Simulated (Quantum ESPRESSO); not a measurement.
# A look at 56MgO–44SiO₂ (mol %) glass

A 56MgO–44SiO₂ (mol %) glass at 2.62 g/cm³. 83 atoms were held at 4000 K as a melt, then quenched to 300 K at 30 K/ps, with the pair potential of Pedone and co-workers (2006); the structure is a snapshot at 300 K. The frame is the periodic cell; solids at its faces reach over the edge.

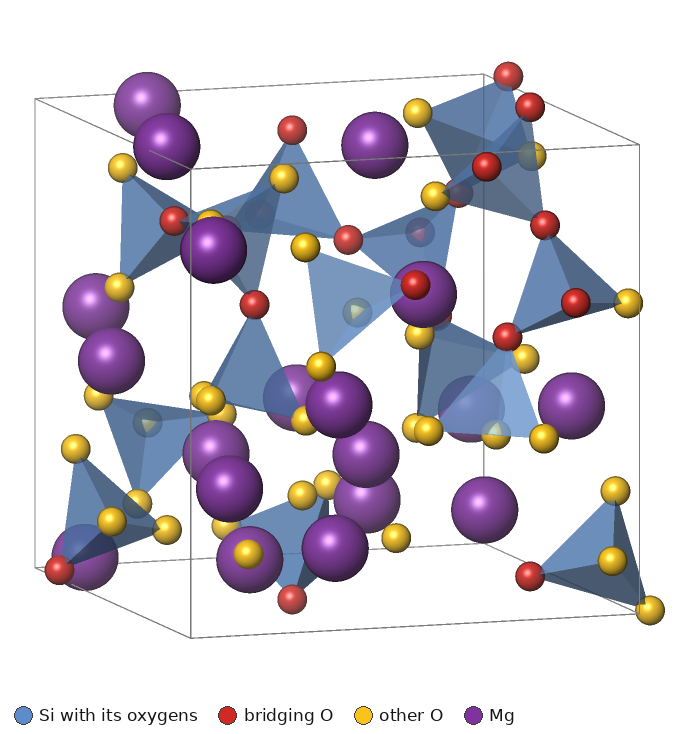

Each solid has a Si atom inside and that atom's oxygens at its corners. 14 of the 49 oxygens (red) bridge: they belong to two or more such atoms. The other 35 (yellow) don't. Neighbouring polyhedra share one corner each, never an edge. From a yellow oxygen the nearest Mg is 2.0 Å away on average, from a red one 3.1 Å: Mg sits where the network is cut.

Unless a measurement is named, the values are calculated.

Measured cost: 3.9 min on 2 MPI ranks of Arm Neoverse V1, shared host (Quantum ESPRESSO's pw.x, SCF, PBE, Mg19Si15O49, 83 atoms, k-mesh 1×1×1).

[This study's Quantum ESPRESSO runs used version 7.5.]
